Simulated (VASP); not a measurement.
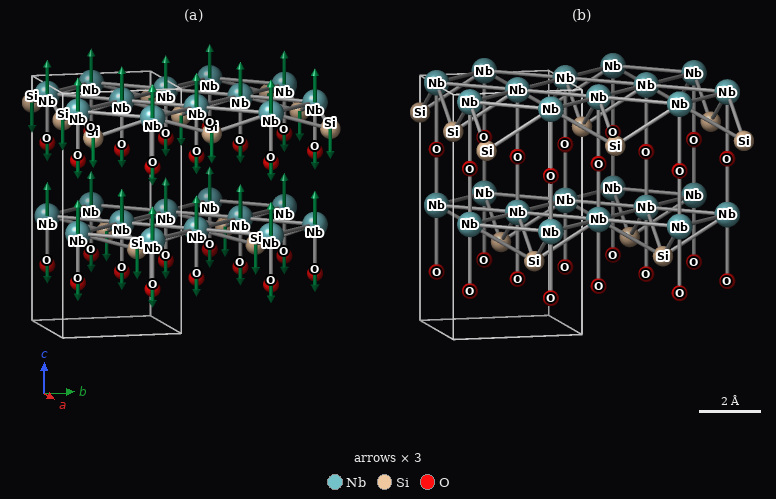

The structure of crystalline Nb2SiO2 (a generated structure, set up in I4mm) before (left) and after (right) a relaxation, at one scale. The green arrows give the displacements (the part carried along by the change of the cell is left out), magnified 3 times.

A ball-and-stick model of the conventional cell (2 times the calculation's cell), repeated 2 × 2 × 1 with one cell outlined, seen slightly off an axis. Lengths and directions refer to the drawn axes.

The run lets cell and atoms move.

Computed with Kohn-Sham DFT of a periodic cell, PBE, VASP PAW PBE potentials, recommended in VASP.

The input:
```
SYSTEM = Nb2SiO2
PREC = Normal
ENCUT = 520
EDIFF = 1E-4
ISMEAR = 0
SIGMA = 0.15
LREAL = .False.
LASPH = .True.
NELM = 60
ALGO = Fast
ISIF = 3
LWAVE = .False.
LCHARG = .False.
GGA = PE
IBRION = 2
NSW = 24
EDIFFG = -0.08
```

Run as
```bash
cat potpaw_PBE.64/Nb_sv/POTCAR potpaw_PBE.64/Si/POTCAR potpaw_PBE.64/O/POTCAR > POTCAR
mpirun -np 1 vasp_std > vasp.out
```

Q: Summarise the run.

A: The relaxation stopped without meeting its thresholds, so the last structure isn't shown to be converged. Over 23 geometry steps the energy falls by 1902 meV per atom. Largest force component: 15 eV/Å at the start, 0.6 eV/Å at the end. The pressure goes from 90.79 to 2.26 GPa. The largest moves relative to the cell, 0.38 Å, are those of Nb atoms. By element the largest moves are Nb 0.38 Å, Si 0.34 Å, O 0.21 Å. The drawn cell changes as follows: a = b 4.026 → 4.372 Å (+8.6 %), c 8.136 → 8.144 Å (+0.1 %); the volume changes by +18.1 %. Among the contacts that change: Nb–O 1.630 → 2.217 Å, Nb–O 2.438 → 1.856 Å, Nb–Si 2.099 → 2.546 Å, Nb–Nb 2.847 → 3.092 Å. New bonds form, among them: Nb–O (2.44 → 1.86 Å). Among the angles between lasting bonds that change: Nb–Si–Nb 147.2° → 118.3°, Nb–Si–Nb 85.4° → 74.8°. The space group stays I4mm (No. 107). At step 1 the optimiser overshot: the energy rose above the start, and later steps came back. The volume changes by over a tenth within one run on a fixed set of plane waves, so the end point should be relaxed again from the new cell. It ran on 1 thread of Intel(R) Xeon(R) Platinum 8259CL CPU @ 2.50GHz (Skylake/Cascade Lake) (shared host).

Timing: the PBE cell relaxation behind this (5 atoms in its input) lasted 12 min of wall time on one MPI rank of Intel Xeon Platinum 8259CL (Skylake/Cascade Lake). The machine was shared with other jobs.
